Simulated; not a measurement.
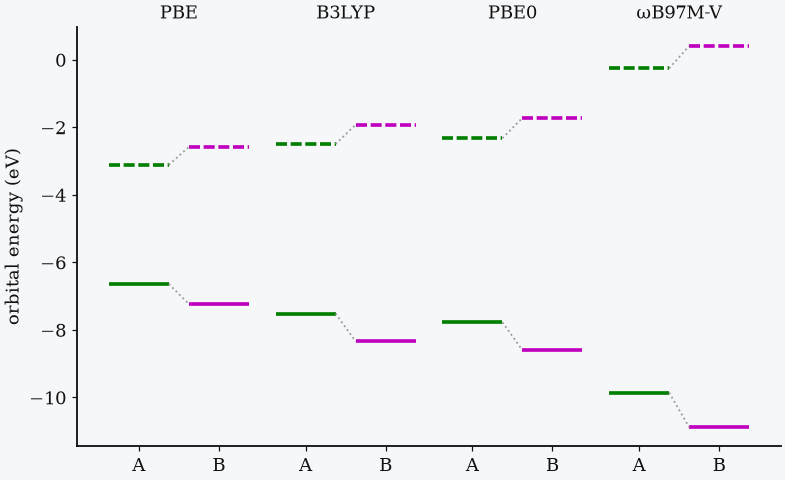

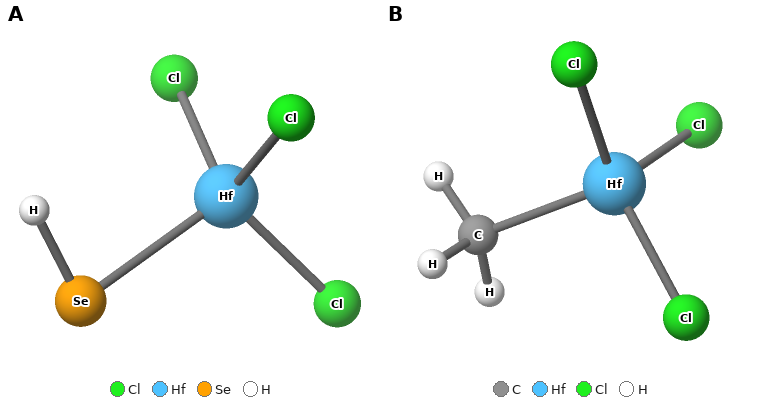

One change: A, HfHSeCl₃ (SMILES [Cl][Hf]([Cl])([Cl])[SeH]), becomes B, CH₃Cl₃Hf (SMILES [CH3][Hf]([Cl])([Cl])[Cl]). SeH on Hf is replaced by CH₃. HOMO (solid) and LUMO (dashed) computed in def2-TZVPP at PBE0-D4/def2-TZVP geometries, both minima by their frequencies, gas phase. Empty levels above zero depend strongly on the basis.

Q: What does the change do to HOMO and LUMO?

A: PBE: the HOMO falls by 0.60 eV, the LUMO rises by 0.54 eV, and the separation goes from 3.53 to 4.66 eV. B3LYP: the HOMO falls by 0.83 eV, the LUMO rises by 0.57 eV, and the separation goes from 5.02 to 6.42 eV. PBE0: the HOMO falls by 0.83 eV, the LUMO rises by 0.60 eV, and the separation goes from 5.45 to 6.88 eV. ωB97M-V: the HOMO falls by 1.03 eV, the LUMO rises by 0.66 eV, and the separation goes from 9.61 to 11.30 eV.

Q: Do the functionals agree on the effect?

A: They agree on the direction for both levels; the HOMO shift lies between −1.03 and −0.60 eV and the LUMO shift between 0.54 and 0.66 eV, while the separations themselves differ by up to 6.6 eV between functionals.

Caveats: core potentials past krypton; spin-orbit coupling is left out, and with Hf it can shift these values.
